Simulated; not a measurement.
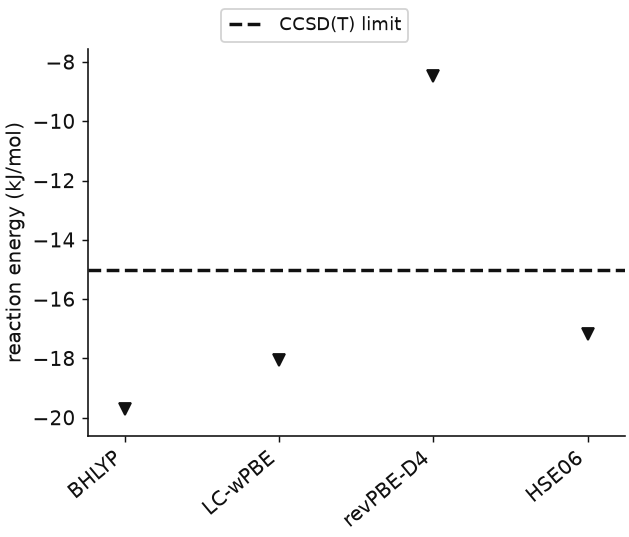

Electronic reaction energy of BSi₂NH₈O₂ (NB(O[SiH3])O[SiH3]) + ZnNH₃O ([NH2][Zn][OH]) → BSiNH₆O₂ (NB(O)O[SiH3]) + ZnSiNH₅O ([NH2][Zn][O][SiH3]) (SMILES in brackets) at several levels (functionals in def2-TZVPP unless a basis is named), isolated molecules at PBE0-D4 triple-zeta geometries, minima by their frequencies, no zero-point or thermal terms. The line is frozen-core CCSD(T) at the basis limit (MP2 extrapolated from triple and quadruple zeta, plus CCSD(T) less MP2 in a smaller set). Choice of cores on heavy atoms: Zn/Cu 3s3p. No dispersion term is added to BHLYP, LC-wPBE and HSE06.

Which level comes closest to the line (CCSD(T) limit), and which misses most?

Answer. Closest HSE06 (−17.2 kJ/mol), against −15.0 kJ/mol; farthest revPBE-D4 (−8.5 kJ/mol).

Give the values.

Answer.
```csv
level,kJ/mol,less CCSD(T) limit
BHLYP,−19.7,−4.7
LC-wPBE,−18.0,−3.0
revPBE-D4,−8.5,6.5
HSE06,−17.2,−2.2
CCSD(T) limit,−15.0,0.0
```

Caveats: no scalar relativity up to krypton; one conformer of each flexible molecule.
